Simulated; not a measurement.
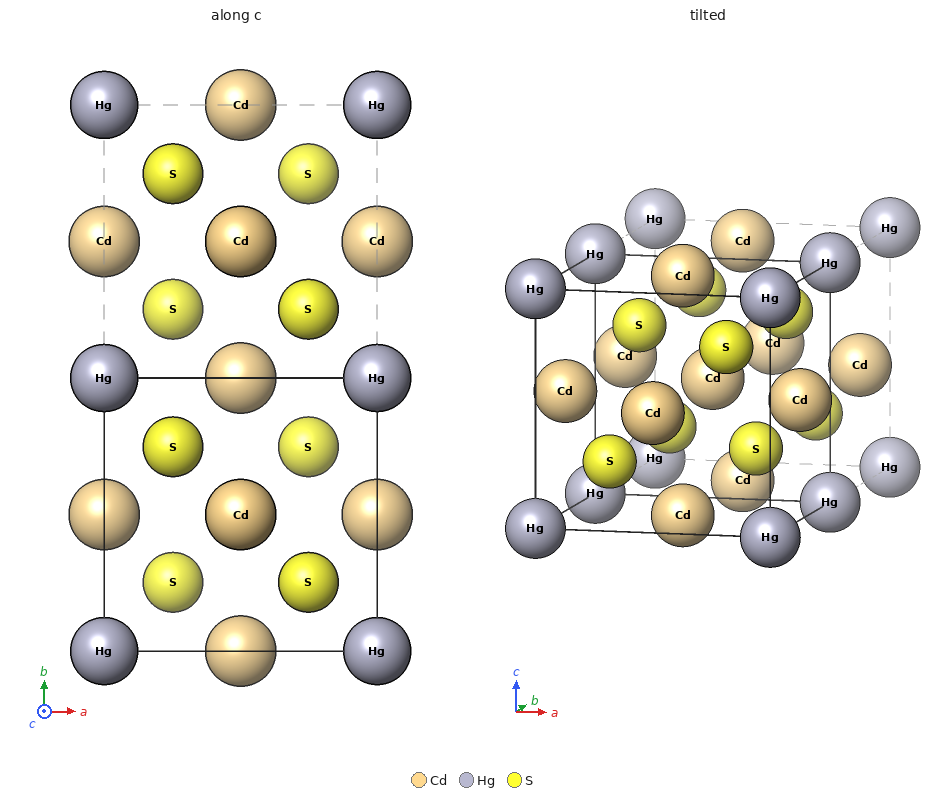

View along the c axis and slightly off an axis, drawn as a spheres-only model. The drawing covers 1×2×1 cells, and the solid lines enclose one conventional unit cell.

Cd$_{3}$HgS$_{4}$, space group P-43m (No. 215), a = 5.94 Å, b = 5.94 Å, c = 5.94 Å, α = 90.00°, β = 90.00°, γ = 90.00°.

The calculation used DFT r2SCAN, scalar-relativistic, plane waves, PAW, with wavefunction cutoff 500 eV, a 6×6×6 sampling of the Brillouin zone, Gaussian smearing of 0.02 eV, no spin polarisation.

> Predict the gap.

A semiconductor at this level, with a gap of 1.00 eV, direct.

Starting structure: a structure type filled with these elements by a generator (whether the compound takes this form wasn't checked). Earlier steps of the study may have refined or changed the cell and positions. A calculation with the program used it as input.

A run of the calculation behind this (8 atoms in its input, 3 SCF iterations) needed 91 s (wall time) on one thread of Intel Xeon Platinum 8259CL (Skylake/Cascade Lake), with a peak memory of 0.86 GiB. The host was shared with other jobs. The program was a development build.
